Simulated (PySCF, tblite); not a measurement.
# C2HCl2F3: bond homolysis

What do calculations give for the bond homolysis of C2HCl2F3 (`FC(F)(F)C(Cl)Cl`)?

Computed with tblite 0.8.0 and PySCF 2.14.0 and routines of our own; the level stands in each step. Atoms count from 0.

## (1) The starting structure

8 atoms, charge 0, multiplicity 1; geometry from: start built from the parent or by distance geometry.

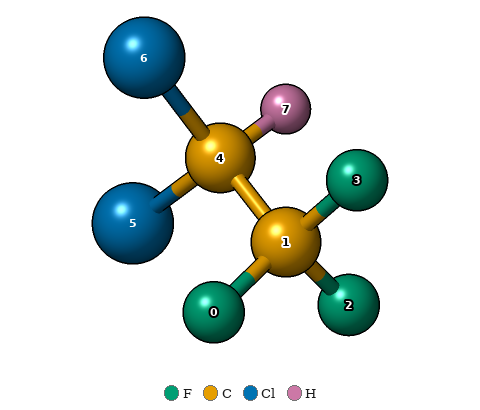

The starting geometry (fluorine teal, carbon amber, chlorine blue, hydrogen pink).

## (2) Relaxing the molecule with GFN2-xTB

What the job is given:

```
{"job": {"kind": "relax", "xc": "GFN2-xTB", "basis": "xTB"}, "charge": 0, "multiplicity": 1}
F     -1.323300    -0.311000     1.196800
C     -0.786400    -0.124400    -0.071700
F     -1.341600     0.954600    -0.646600
F     -0.983500    -1.222900    -0.878900
C      0.698000     0.116300    -0.011500
Cl     1.121100     1.576200     0.878300
Cl     1.614300    -1.278600     0.554800
H      1.019500     0.308500    -1.070400
```

Started as:

```
$ OMP_NUM_THREADS=1 python redox_run.py task.json out
```

One launch serves the whole session: the jobs run in the order shown.

The program printed:

```text
step      E/eV     max force
  0    -763.86464    2.161
  1    -764.00360    1.175
  2    -764.07133    0.965
  3    -764.09056    0.420
  4    -764.10078    0.230
  5    -764.10349    0.198
  6    -764.10820    0.178
  7    -764.11063    0.166
  8    -764.11380    0.139
  9    -764.11609    0.155
 10    -764.11751    0.086
 11    -764.11815    0.086
 12    -764.11866    0.089
 13    -764.11912    0.063
 14    -764.11940    0.041
 15    -764.11951    0.025
 16    -764.11956    0.026
 17    -764.11961    0.024
 18    -764.11965    0.020
 19    -764.11967    0.011
 20    -764.11967    0.005
```

Along the way:

```tsv
step	energy from step 0 (eV)	largest force (eV/Å)
0	0.0000	2.1613
1	-0.1390	1.1753
2	-0.2067	0.9651
3	-0.2259	0.4202
4	-0.2361	0.2301
5	-0.2388	0.1981
6	-0.2436	0.1783
7	-0.2460	0.1658
8	-0.2492	0.1388
9	-0.2514	0.1550
10	-0.2529	0.0864
11	-0.2535	0.0858
12	-0.2540	0.0886
13	-0.2545	0.0631
14	-0.2548	0.0408
15	-0.2549	0.0248
16	-0.2549	0.0257
17	-0.2550	0.0240
18	-0.2550	0.0201
19	-0.2550	0.0109
20	-0.2550	0.0046
```

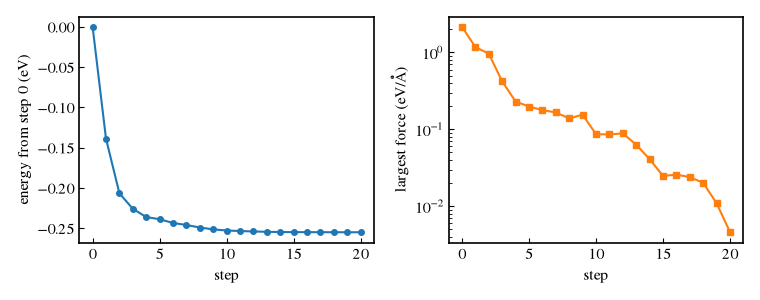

Energy and largest force along the relaxation.

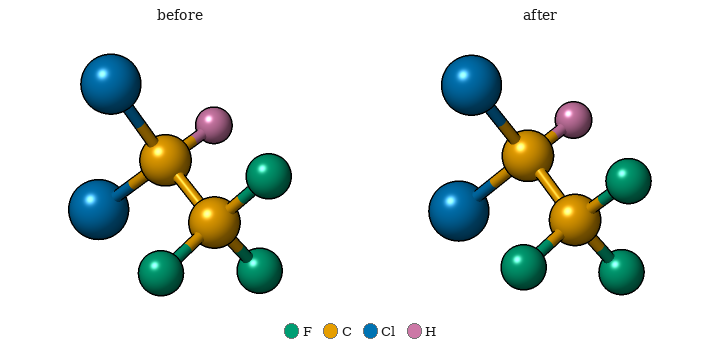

The geometry before (left) and after (right).

Distances of close pairs at the start and the end, largest changes first:

```tsv
bond	before (Å)	after (Å)	change (Å)
F0–C1	1.390	1.328	-0.062
C1–F3	1.377	1.336	-0.041
C4–H7	1.123	1.093	-0.030
C1–C4	1.505	1.532	+0.027
C4–Cl5	1.761	1.773	+0.011
C4–Cl6	1.762	1.773	+0.010
C1–F2	1.343	1.337	-0.006
```

The end geometry stands in the next job.

## (3) Infrared spectrum with GFN2-xTB

What the job is given:

```
{"job": {"kind": "ir", "xc": "GFN2-xTB", "basis": "xTB"}, "charge": 0, "multiplicity": 1}
F     -1.261471    -0.317249     1.132530
C     -0.758577    -0.118587    -0.080208
F     -1.410823     0.914397    -0.622497
F     -1.056234    -1.191239    -0.819511
C      0.752325     0.136517    -0.067936
Cl     1.082142     1.575457     0.913428
Cl     1.571887    -1.293275     0.584816
H      1.098867     0.312802    -1.089752
```

The program printed:

```text
mode    cm-1     km/mol
  1      47.1      0.06
  2     138.3      3.02
  3     175.9      1.04
  4     226.5      1.05
  5     323.0      9.20
  6     349.7     14.37
  7     467.2     14.04
  8     491.4      0.19
  9     597.2     36.89
 10     724.1      2.63
 11     728.2      8.14
 12     833.8      6.95
 13    1053.9    169.34
 14    1076.5    225.45
 15    1120.4      8.64
 16    1156.6    168.08
 17    1187.6     85.56
 18    2941.4      5.20
ZPE 81.579  H(298)-E 103.079  G(298)-E -4.013 kJ/mol  S 359.19 J/(mol K)
```

Which atoms move in the most intense modes:

```tsv
cm⁻¹	km/mol	atoms
323	9.2	F3 27 %, F2 26 %, F0 16 %, Cl5 14 %
350	14.4	Cl6 26 %, Cl5 26 %, F2 20 %, F3 20 %
467	14.0	F0 27 %, F3 27 %, F2 26 %
597	36.9	F2 23 %, C4 23 %, F3 23 %, C1 15 %
1054	169.3	C1 47 %, H7 27 %
1076	225.4	C1 71 %, F3 13 %, F2 11 %
1157	168.1	C1 71 %, C4 13 %, F0 12 %
1188	85.6	H7 54 %, C1 28 %, C4 13 %
```

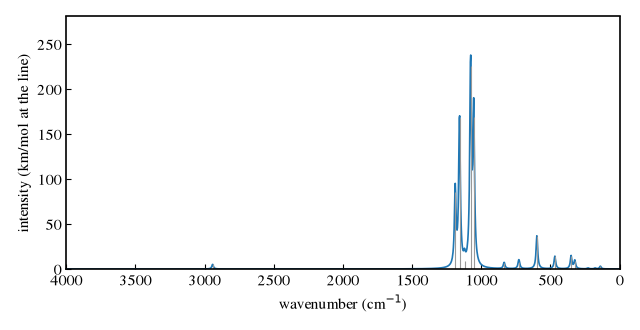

The infrared spectrum from these modes, unscaled. Lines are broadened to a width of 14 cm⁻¹ (Lorentzian).

## (4) Geometry optimisation at PBE0-D3(BJ)/def2-SVP

The job, as its differences from that of step 3:

```diff
@@ -1,2 +1,2 @@
-{"job": {"kind": "ir", "xc": "GFN2-xTB", "basis": "xTB"}, "charge": 0, "multiplicity": 1}
+{"job": {"xc": "PBE0", "basis": "def2-SVP", "d3": "d3bj", "grid": 1, "kind": "geom"}, "charge": 0, "multiplicity": 1}
 F     -1.261471    -0.317249     1.132530
```

The program printed:

```text
step   0  E = -1295.50335890  max force = 0.019911
step   1  E = -1295.49560384  max force = 0.063042
step   2  E = -1295.50110519  max force = 0.036572
step   3  E = -1295.50372325  max force = 0.009329
step   4  E = -1295.50419072  max force = 0.003193
step   5  E = -1295.50421512  max force = 0.000608
step   6  E = -1295.50422819  max force = 0.000853
step   7  E = -1295.50423945  max force = 0.001330
step   8  E = -1295.50424312  max force = 0.000729
step   9  E = -1295.50424393  max force = 0.000133
optimisation converged
```

Wall time 84 s (1 thread of Intel Xeon at 2.50GHz, shared host); peak memory 0.47 GiB.

The steps of the relaxation: (the energy doesn't fall at every step)

```tsv
step	energy from step 0 (eV)	largest force component (eV/Å)
0	0.0000	1.0239
1	0.2110	3.2418
2	0.0613	1.8806
3	-0.0099	0.4797
4	-0.0226	0.1642
5	-0.0233	0.0313
6	-0.0237	0.0439
7	-0.0240	0.0684
8	-0.0241	0.0375
9	-0.0241	0.0068
```

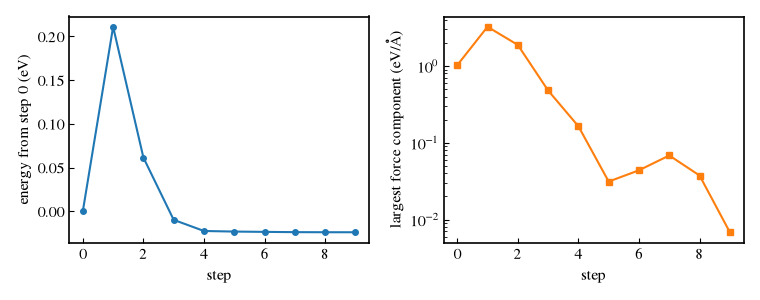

Energy and force, step by step.

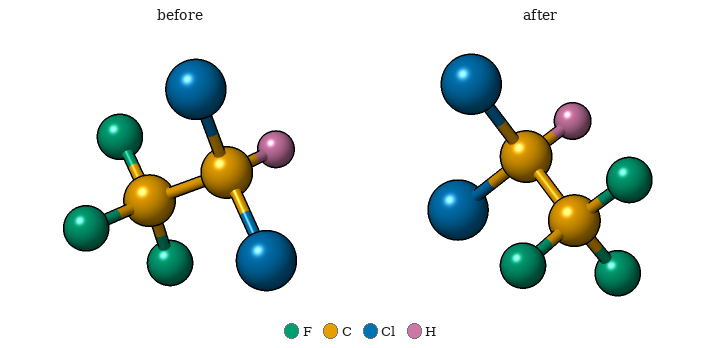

Before and after, at one scale.

Close pairs (by a distance rule), those that changed most:

```tsv
bond	before (Å)	after (Å)	change (Å)
C4–Cl6	1.773	1.763	-0.009
C4–Cl5	1.773	1.763	-0.009
C1–F2	1.337	1.329	-0.008
C1–F3	1.336	1.330	-0.007
F0–C1	1.328	1.323	-0.005
C4–H7	1.093	1.097	+0.004
C1–C4	1.532	1.533	+0.001
```

The final coordinates are the input of the step that follows.

```tsv
at the end point	value
point group (found at 0.08 Å tolerance)	Cs
rotational constants (GHz, main isotopes)	2.099, 1.698, 1.136
dipole moment (D)	1.32
```

## (5) Single point (C₂HCl₂F₃): PBE0-D3(BJ)/def2-TZVP

Geometry: PBE0-D3(BJ)/def2-SVP.

What the job is given:

```
{"job": {"kind": "sp", "xc": "PBE0", "basis": "def2-TZVP", "d3": "d3bj", "grid": 2}, "charge": 0, "multiplicity": 1}
F      0.154536    -1.047980     1.367847
C      0.528870    -0.546118     0.202703
F      0.587717    -1.531233    -0.687490
F      1.749195    -0.034199     0.331654
C     -0.434179     0.538880    -0.293564
Cl    -2.032156    -0.151336    -0.576300
Cl    -0.476757     1.878051     0.852458
H     -0.053340     0.919250    -1.249914
```

The program printed:

```text
coarse grid: 9304 points
cycle   1  E = -1296.1111814706  dE =  1.170e+00  |g| = 9.457e-01  |ddm| = 2.427e+00
cycle   2  E = -1295.8676470147  dE =  2.435e-01  |g| = 1.563e+00  |ddm| = 1.164e+00
cycle   3  E = -1296.2640906783  dE = -3.964e-01  |g| = 8.134e-02  |ddm| = 7.240e-01
cycle   4  E = -1296.2646600480  dE = -5.694e-04  |g| = 6.174e-02  |ddm| = 8.964e-02
cycle   5  E = -1296.2655266637  dE = -8.666e-04  |g| = 8.497e-03  |ddm| = 4.057e-02
cycle   6  E = -1296.2655403023  dE = -1.364e-05  |g| = 2.002e-03  |ddm| = 7.656e-03
cycle   7  E = -1296.2655409477  dE = -6.454e-07  |g| = 3.444e-04  |ddm| = 1.749e-03
final grid: 86096 points
cycle   8  E = -1296.2731073058  dE = -6.869e-05  |g| = 5.238e-03  |ddm| = 3.333e-02
cycle   9  E = -1296.2731042603  dE =  3.046e-06  |g| = 6.236e-03  |ddm| = 6.992e-03
cycle  10  E = -1296.2731115626  dE = -7.302e-06  |g| = 1.372e-03  |ddm| = 4.099e-03
cycle  11  E = -1296.2731118918  dE = -3.292e-07  |g| = 1.637e-04  |ddm| = 9.078e-04
cycle  12  E = -1296.2731118958  dE = -3.986e-09  |g| = 9.468e-05  |ddm| = 1.880e-04
converged SCF energy = -1296.2731118958
```

It took 21 s on 1 thread of Intel Xeon at 2.50GHz, shared host; peak memory 0.7 GiB.

## (6) Optimising the geometry with GFN2-xTB

This step treats C₂HClF₃ radical, labelled `FC(F)(F)[CH]Cl` (the label fixes atoms and charge, not where charge and spin sit).

What the job is given:

```
{"job": {"kind": "relax", "xc": "GFN2-xTB", "basis": "xTB"}, "charge": 0, "multiplicity": 2}
F      0.170800    -1.054100     1.362600
C      0.518100    -0.537500     0.179700
F      0.605200    -1.538800    -0.684300
F      1.746700    -0.019600     0.311100
C     -0.437400     0.535000    -0.282200
Cl    -0.487800     1.876300     0.843700
H     -0.052900     0.925100    -1.260900
```

The program printed:

```text
step      E/eV     max force
  0    -638.24105    2.321
  1    -638.34650    1.352
  2    -638.40397    0.685
  3    -638.42526    0.569
  4    -638.47575    0.597
  5    -638.50092    0.631
  6    -638.52439    0.502
  7    -638.54121    0.364
  8    -638.55577    0.376
  9    -638.56433    0.305
 10    -638.56852    0.157
 11    -638.57076    0.123
 12    -638.57215    0.115
 13    -638.57272    0.077
 14    -638.57292    0.038
 15    -638.57304    0.040
 16    -638.57315    0.045
 17    -638.57321    0.019
 18    -638.57323    0.018
 19    -638.57324    0.016
 20    -638.57326    0.015
 21    -638.57328    0.018
 22    -638.57329    0.012
 23    -638.57331    0.013
 24    -638.57332    0.012
 25    -638.57333    0.009
```

Along the way:

```tsv
step	energy from step 0 (eV)	largest force (eV/Å)
0	0.0000	2.3206
1	-0.1055	1.3523
2	-0.1629	0.6847
3	-0.1842	0.5694
4	-0.2347	0.5965
5	-0.2599	0.6306
6	-0.2833	0.5019
7	-0.3002	0.3640
8	-0.3147	0.3760
9	-0.3233	0.3045
10	-0.3275	0.1575
11	-0.3297	0.1227
12	-0.3311	0.1153
13	-0.3317	0.0775
14	-0.3319	0.0385
15	-0.3320	0.0399
16	-0.3321	0.0450
17	-0.3322	0.0191
18	-0.3322	0.0177
19	-0.3322	0.0164
20	-0.3322	0.0150
21	-0.3322	0.0179
22	-0.3322	0.0116
23	-0.3323	0.0130
24	-0.3323	0.0118
25	-0.3323	0.0090
```

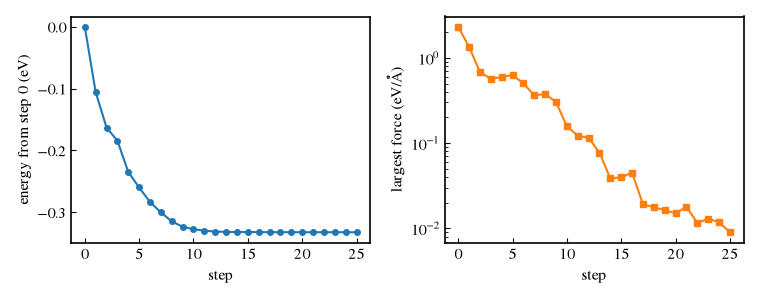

Energy and largest force along the relaxation.

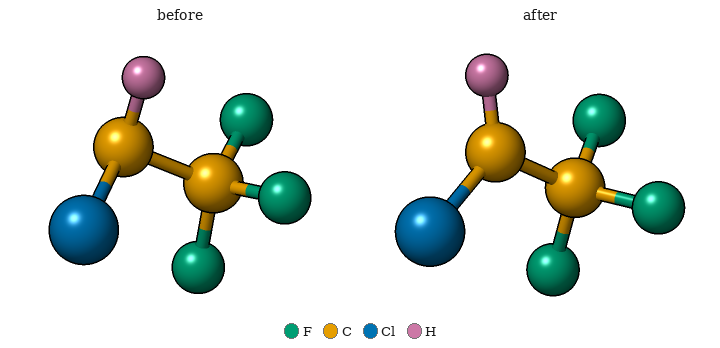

The geometry before (left) and after (right).

Close pairs (by a distance rule), those that changed most:

```tsv
bond	before (Å)	after (Å)	change (Å)
C4–Cl5	1.752	1.669	-0.083
C4–H6	1.122	1.074	-0.048
C1–C4	1.509	1.479	-0.029
C1–F3	1.340	1.358	+0.018
C1–F2	1.325	1.340	+0.015
F0–C1	1.337	1.340	+0.003
```

The end geometry stands in the next job.

## (7) Harmonic vibrations with GFN2-xTB

What the job is given:

```
{"job": {"kind": "ir", "xc": "GFN2-xTB", "basis": "xTB"}, "charge": 0, "multiplicity": 2}
F      0.144857    -0.998980     1.351226
C      0.591828    -0.491123     0.194461
F      0.553554    -1.474027    -0.715904
F      1.908615    -0.230909     0.398936
C     -0.176245     0.685143    -0.269238
Cl    -0.670449     1.837477     0.832916
H     -0.289451     0.858879    -1.322857
```

The program printed:

```text
mode    cm-1     km/mol
  1      27.9      1.76
  2     157.5      2.86
  3     228.9     27.01
  4     345.3      7.79
  5     378.7      3.55
  6     477.5     12.34
  7     506.0     23.40
  8     583.8     34.78
  9     796.9      7.50
 10     912.2     77.87
 11     964.5    263.64
 12    1048.6    234.74
 13    1141.6    125.25
 14    1231.6    112.57
 15    3131.9      4.63
ZPE 71.375  H(298)-E 90.732  G(298)-E -11.781 kJ/mol  S 343.83 J/(mol K)
```

The strongest bands and the atoms that carry them (share of the mass-weighted mode):

```tsv
cm⁻¹	km/mol	atoms
229	27.0	H6 73 %, F0 10 %
506	23.4	F3 29 %, F0 22 %, F2 19 %, C4 19 %
584	34.8	F2 33 %, C4 21 %, F3 17 %, C1 14 %
912	77.9	C4 38 %, C1 18 %, H6 15 %, F3 13 %
964	263.6	C1 61 %, F0 10 %
1049	234.7	C1 60 %, F2 21 %, H6 11 %
1142	125.2	C1 46 %, H6 44 %
1232	112.6	C4 40 %, C1 37 %, H6 20 %
```

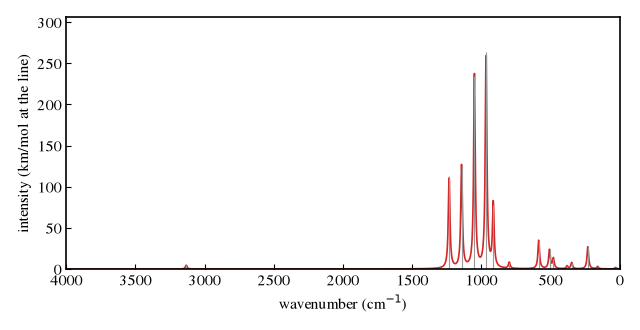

The infrared spectrum from these modes, unscaled. Lines are broadened to a width of 14 cm⁻¹ (Lorentzian).

## (8) Relaxing the molecule at PBE0-D3(BJ)/def2-SVP

This step treats C2HClF3 radical, labelled `FC(F)(F)[CH]Cl` (the label fixes atoms and charge, not where charge and spin sit).

The job, as its differences from that of step 7:

```diff
@@ -1,2 +1,2 @@
-{"job": {"kind": "ir", "xc": "GFN2-xTB", "basis": "xTB"}, "charge": 0, "multiplicity": 2}
+{"job": {"xc": "PBE0", "basis": "def2-SVP", "d3": "d3bj", "grid": 1, "kind": "geom"}, "charge": 0, "multiplicity": 2}
 F      0.144857    -0.998980     1.351226
```

The program printed:

```text
step   0  E = -835.54171668  max force = 0.019530
step   1  E = -835.54146948  max force = 0.020082
step   2  E = -835.54212723  max force = 0.013325
step   3  E = -835.54267114  max force = 0.004488
step   4  E = -835.54289093  max force = 0.002426
step   5  E = -835.54295800  max force = 0.000979
step   6  E = -835.54299830  max force = 0.000957
step   7  E = -835.54302121  max force = 0.000736
step   8  E = -835.54304823  max force = 0.000554
step   9  E = -835.54307327  max force = 0.001198
step  10  E = -835.54308919  max force = 0.001346
step  11  E = -835.54310282  max force = 0.000784
step  12  E = -835.54310861  max force = 0.000183
optimisation converged
```

It took 1.7 min on 1 thread of Intel Xeon at 2.50GHz, shared host.

The steps of the relaxation: (the energy doesn't fall at every step)

```tsv
step	energy from step 0 (eV)	largest force component (eV/Å)
0	0.0000	1.0043
1	0.0067	1.0327
2	-0.0112	0.6852
3	-0.0260	0.2308
4	-0.0320	0.1247
5	-0.0338	0.0503
6	-0.0349	0.0492
7	-0.0355	0.0378
8	-0.0362	0.0285
9	-0.0369	0.0616
10	-0.0373	0.0692
11	-0.0377	0.0403
12	-0.0379	0.0094
```

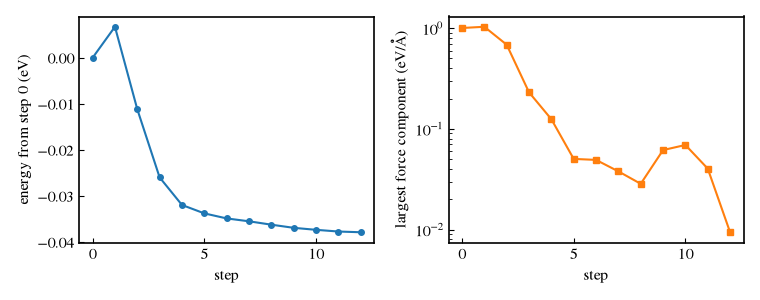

Energy and force, step by step.

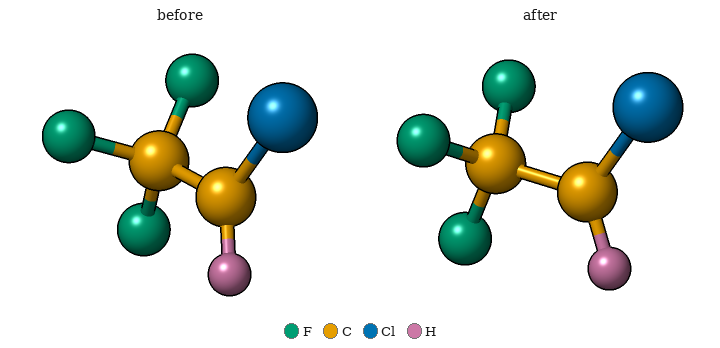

Before and after, at one scale.

Distances of close pairs at the start and the end, largest changes first:

```tsv
bond	before (Å)	after (Å)	change (Å)
C1–F3	1.358	1.338	-0.020
C4–H6	1.074	1.090	+0.016
C4–Cl5	1.669	1.685	+0.016
C1–C4	1.479	1.488	+0.009
F0–C1	1.340	1.333	-0.007
C1–F2	1.340	1.334	-0.006
```

The final coordinates are the input of the step that follows.

```tsv
at the end point	value
point group (found at 0.08 Å tolerance)	C1
rotational constants (GHz, main isotopes)	5.525, 1.798, 1.773
dipole moment (D)	1.71
⟨S²⟩	0.755
```

[end of part 1 of 4]
